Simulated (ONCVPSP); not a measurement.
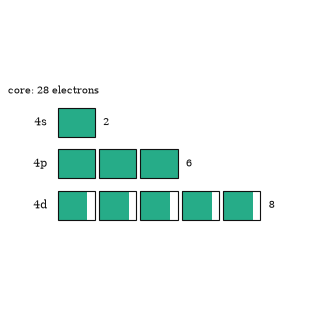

**Figure 1.** The valence shells of the reference configuration: a box for each of the 2l + 1 orbitals, shaded by the share of the shell that is filled, with the electron count at the right. The shells are those of the unaltered input.

Pseudopotential generation, with input and output: Ru

System: ruthenium (Ru, Z = 44), core [Ar] 3d10, reference valence 4s2 4p6 4d8, valence charge 16. (This line and the method describe the unaltered input from which the odd one was made.)
Method: ONCV potential, PBE, fully relativistic, made with ONCVPSP 4.0.1.

## Outcome

- outcome: refused by the program
- hardware: 1 CPU thread, shared host

## Diagnosis

This input holds a deliberate fault: rc of l = 0 set to 7.00 bohr. The generator stopped with the message “test_data: must have rlmax>rcmax”.

## Input
```
# ATOM AND REFERENCE CONFIGURATION
# atsym  z   nc   nv     iexc    psfile
  Ru 44.00    6    3        4      upf
#
#   n    l    f
    1    0    2.00
    2    0    2.00
    2    1    6.00
    3    0    2.00
    3    1    6.00
    3    2   10.00
    4    0    2.00
    4    1    6.00
    4    2    8.00
#
# PSEUDOPOTENTIAL AND OPTIMIZATION
# lmax
    2
#
#   l,   rc,      ep,       ncon, nbas, qcut
    0    7.00    0.00    4    9    8.20
    1    1.05    0.00    4    8    6.70
    2    1.45    0.00    3    6    5.60
#
# LOCAL POTENTIAL
# lloc, lpopt,  rc(5),   dvloc0
    4    5    0.75    2.00
#
# VANDERBILT-KLEINMAN-BYLANDER PROJECTORs
# l, nproj, debl
    0    1    1.30
    1    2    3.70
    2    2    0.90
#
# MODEL CORE CHARGE
# icmod, fcfact, rcfact
    1    0.50    0.00
#
# LOG DERIVATIVE ANALYSIS
# epsh1, epsh2, depsh
   -4.00    5.00    0.02
#
# OUTPUT GRID
# rlmax, drl
    6.00    0.01
#
# TEST CONFIGURATIONS
# ncnf
    4
# nvcnf
#   n    l    f
    4
    4    0    2.00
    4    1    6.00
    4    2    7.00
    5    0    1.00
#
    3
    4    0    2.00
    4    1    6.00
    4    2    7.00
#
    3
    4    0    2.00
    4    1    6.00
    4    2    6.00
#
    3
    4    0    2.00
    4    1    6.00
    4    2    5.00
#
```

Run as:
```bash
oncvpspr.x < Ru.dat > Ru.out
```

## Log (extracts)
```
ONCVPSP  (Optimized Norm-Conservinng Vanderbilt PSeudopotential)
relativistic version 4.0.1

ONCVPSP  (Optimized Norm-Conservinng Vanderbilt PSeudopotential)
relativistic version 4.0.1 03/01/2019

While it is not required under the terms of the GNU GPL, it is
suggested that you cite D. R. Hamann, Phys. Rev. B 88, 085117 (2013)
in any publication utilizing these pseudopotentials.

test_data: must have rlmax>rcmax
ERROR: test_data found   1 ERROR; stopping
```

The ONCVPSP run behind this lasted 0.01 s of wall time on one thread (processor not recorded).
